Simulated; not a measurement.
# Rb on the B site in BN: how the atoms around it move

Rb on the B site in BN, a crystal with space group F4̄3m: charge state +1, in a supercell of 128 atoms whose total spin moment was set to 3 μB. The atoms were relaxed with r²SCAN.

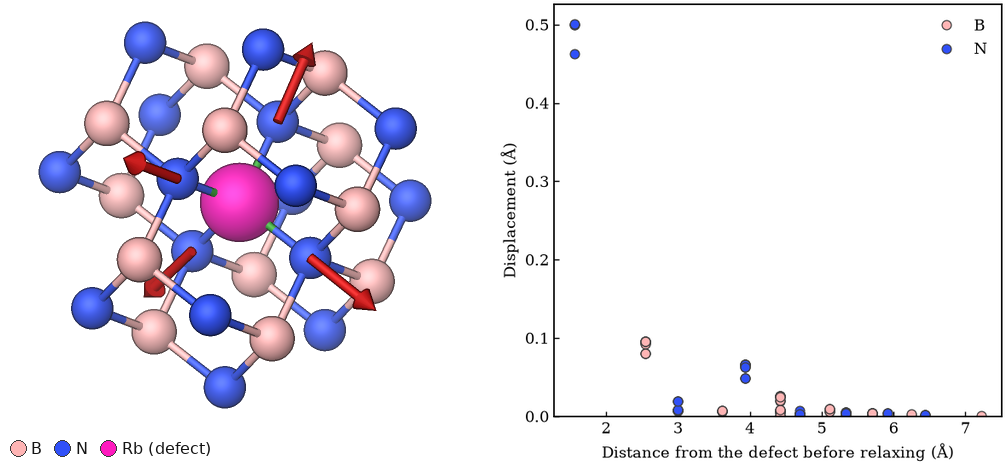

Left: the surroundings of the defect before relaxing, with arrows 3 times as long as the displacements. Right: how far each other atom moves.

The nearest neighbours of the Rb atom are four N. Their distance from it grows from 1.56 to 2.05 Å on average. The largest displacement of another atom is 0.50 Å; beyond 5.1 Å, half the shortest distance between a defect and its periodic image, no atom moves by more than 0.01 Å.

The run (relaxation of atoms, r2SCAN, spin-polarised, RbB63N64, 128 atoms, charge +1, k-mesh 1×1×1, cutoff 500 eV) took 8 min on 4 threads of Intel Xeon Platinum 8259CL at 2.50GHz (Skylake/Cascade Lake), shared host.
